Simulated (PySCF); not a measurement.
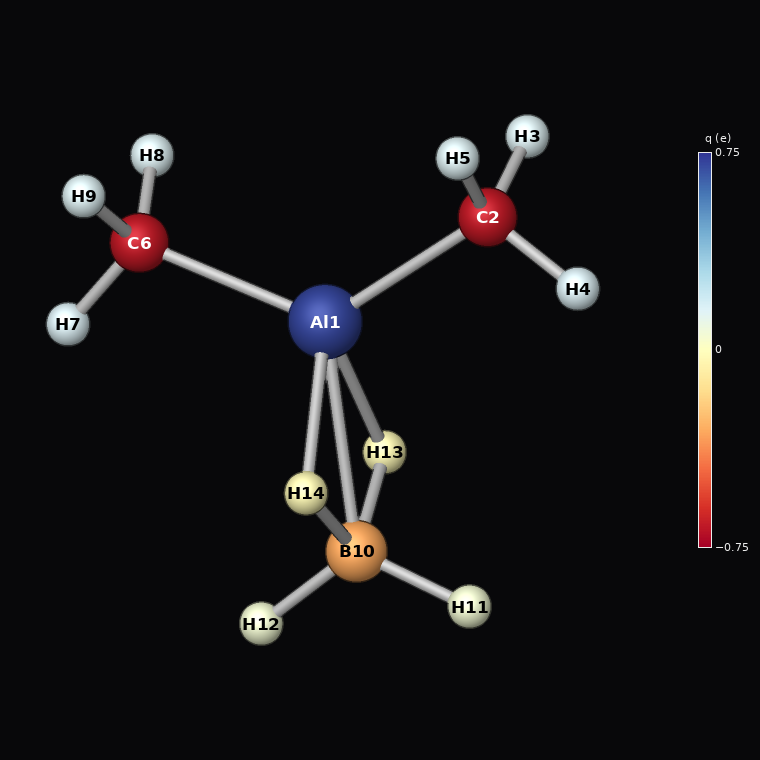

Atoms are coloured by their Mulliken charges. The geometry was computed by an optimisation with PBE0-D3(BJ)/def2-SVP. No frequency run is at hand to confirm it as a minimum. Level of theory: PBE0/pcSseg-1 (pcSseg-2 on Al), gas phase (PySCF 2.14.0).

List the Mulliken charges.

| atom | value (e) |
| --- | --- |
| Al1 | 0.70 |
| C2 | −0.66 |
| H3 | 0.14 |
| H4 | 0.15 |
| H5 | 0.14 |
| C6 | −0.66 |
| H7 | 0.15 |
| H8 | 0.14 |
| H9 | 0.14 |
| B10 | −0.31 |
| H11 | 0.05 |
| H12 | 0.05 |
| H13 | −0.03 |
| H14 | −0.03 |

Mulliken values depend strongly on the basis set and can even reverse the polarity of a bond.

Run time: the PBE0/pcSseg-1 Al:pcSseg-2 NMR shielding run behind this (14 atoms in its input) took 16 s of wall time on one thread of Arm Neoverse V1, with a peak memory of 0.7 GiB. The host was shared with other jobs, which can slow a run.
